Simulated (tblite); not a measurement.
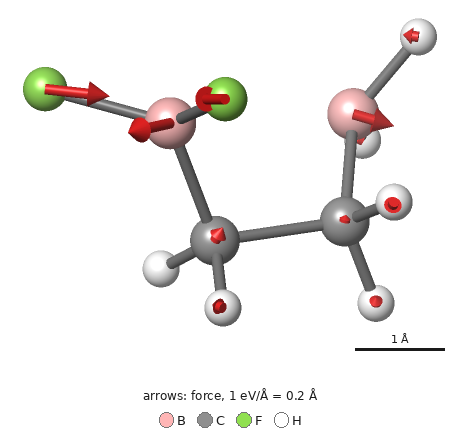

Starting geometry of C₂H₆B₂F₂ with the computed forces as red arrows. A ball-and-stick model, seen from a free direction.

These are results of GFN2-xTB geometry optimisation, gas phase (tblite), not measurements. 

Q: Is this structure relaxed? If not, where do the atoms go?

A: It isn't relaxed: the largest force vector, on a B atom, is 4.02 eV/Å. The final displacements follow the starting forces only in part (cosine between the two patterns 0.30). An H atom moves most after the best rigid fit: 1.25 Å. By element the largest moves are H 1.25 Å, F 1.02 Å, B 0.28 Å, C 0.10 Å. Some distances before and after: B–F 1.470 → 1.320 Å, C–H 1.120 → 1.093 Å, B–C 1.595 → 1.569 Å, B–H 1.186 → 1.168 Å. Among the angles between lasting bonds that change: C–B–F 114.8° → 123.9°, H–C–H 113.7° → 105.3°, H–C–H 112.0° → 104.6°. Over 138 geometry steps the energy falls by 1.429 eV.

The GFN2-xTB geometry optimisation behind this (12 atoms in its input) took 0.45 s on one thread of Arm Neoverse V2, with a peak memory of 0.18 GiB. The host was shared with other jobs, which can slow a run.
